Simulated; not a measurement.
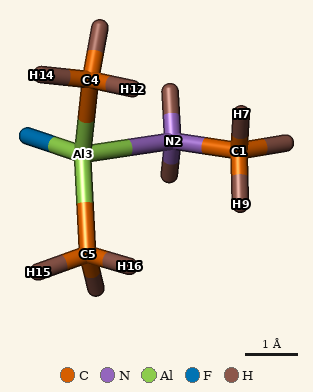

Starting structure of C3H11AlFN. A stick model, seen at a tilt.

The start comes from PBE-D4/def2-SVP.

Theory: RKS PBE0-D4/def2-TZVP.

Input
```yaml
crystal:
  periodic: [false, false, false]
  atoms:
    - {symbol: C, position_ang: [0.132844, -1.971181, -0.365701]}
    - {symbol: N, position_ang: [-0.106725, -0.767994, -1.186853]}
    - {symbol: Al, position_ang: [-0.122546, 1.048317, -0.174470]}
    - {symbol: C, position_ang: [1.724416, 1.150012, 0.524886]}
    - {symbol: C, position_ang: [-1.692101, 0.848006, 1.011880]}
    - {symbol: F, position_ang: [-0.404932, 1.989012, -1.579346]}
    - {symbol: H, position_ang: [1.110308, -1.869755, 0.142792]}
    - {symbol: H, position_ang: [0.128944, -2.909130, -0.958012]}
    - {symbol: H, position_ang: [-0.649010, -2.034603, 0.414675]}
    - {symbol: H, position_ang: [-1.010062, -0.834080, -1.679820]}
    - {symbol: H, position_ang: [0.604238, -0.681879, -1.928835]}
    - {symbol: H, position_ang: [1.938951, 0.413642, 1.330572]}
    - {symbol: H, position_ang: [2.487112, 1.001771, -0.271425]}
    - {symbol: H, position_ang: [1.928870, 2.151171, 0.962929]}
    - {symbol: H, position_ang: [-1.938500, 1.810518, 1.510960]}
    - {symbol: H, position_ang: [-1.542702, 0.108726, 1.829660]}
    - {symbol: H, position_ang: [-2.608005, 0.547048, 0.456510]}
basis:
  gaussian: {orbitals: def2-TZVP}
hamiltonian: {xc: pbe0, dispersion: d4}
relax: {f_tol: 0.005, max_steps: 150}
```

Run as
```bash
dft run in.yaml --threads 4 --pin off --events-out ev --progress --plain --max-ram 11315MiB
```

Where does the relaxation end?

After 7 geometry steps the energy has fallen by 6.76 kJ/mol. The largest force component goes from 0.54 to 0.0008 eV/Å. The largest moves after the best rigid fit, 0.062 Å, are those of F6 and H15. Largest moves by element: H 0.062 Å, F 0.062 Å, Al 0.034 Å, C 0.027 Å, N 0.002 Å. Among the contacts that change: N2–Al3 2.079 → 2.046 Å, Al3–F6 1.714 → 1.688 Å, C1–H7 1.106 → 1.089 Å, C4–H12 1.112 → 1.096 Å.

History of the run:

```csv
step,"E − E(0), kJ/mol","largest force component, eV/Å"
0,0.00,0.5403
1,-5.87,0.3452
2,-6.71,0.1010
3,-6.75,0.0225
4,-6.76,0.0098
5,-6.76,0.0080
6,-6.76,0.0050
7,-6.76,0.0008
```

The structure at the end:

```xyz
17

C     0.1290   -1.9657   -0.3713
N    -0.1054   -0.7675   -1.1879
Al   -0.1231    1.0215   -0.1958
C     1.6995    1.1524    0.5303
C    -1.6654    0.8515    1.0120
F    -0.4040    1.9284   -1.5912
H     1.0917   -1.8683    0.1293
H     0.1244   -2.8817   -0.9654
H    -0.6463   -2.0298    0.3915
H    -0.9955   -0.8333   -1.6734
H     0.6012   -0.6840   -1.9131
H     1.8924    0.4273    1.3290
H     2.4743    1.0149   -0.2323
H     1.8725    2.1417    0.9674
H    -1.8767    1.8051    1.5078
H    -1.5009    0.1208    1.8120
H    -2.5865    0.5664    0.4913
```

The end point in the same view:

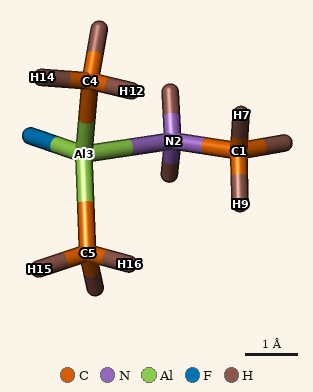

Timing: the PBE0-D4/def2-TZVP relaxation behind this (17 atoms in its input) took 41 s of wall time on 4 threads of Arm Neoverse V2. The host was shared with other jobs. The program was a development build.
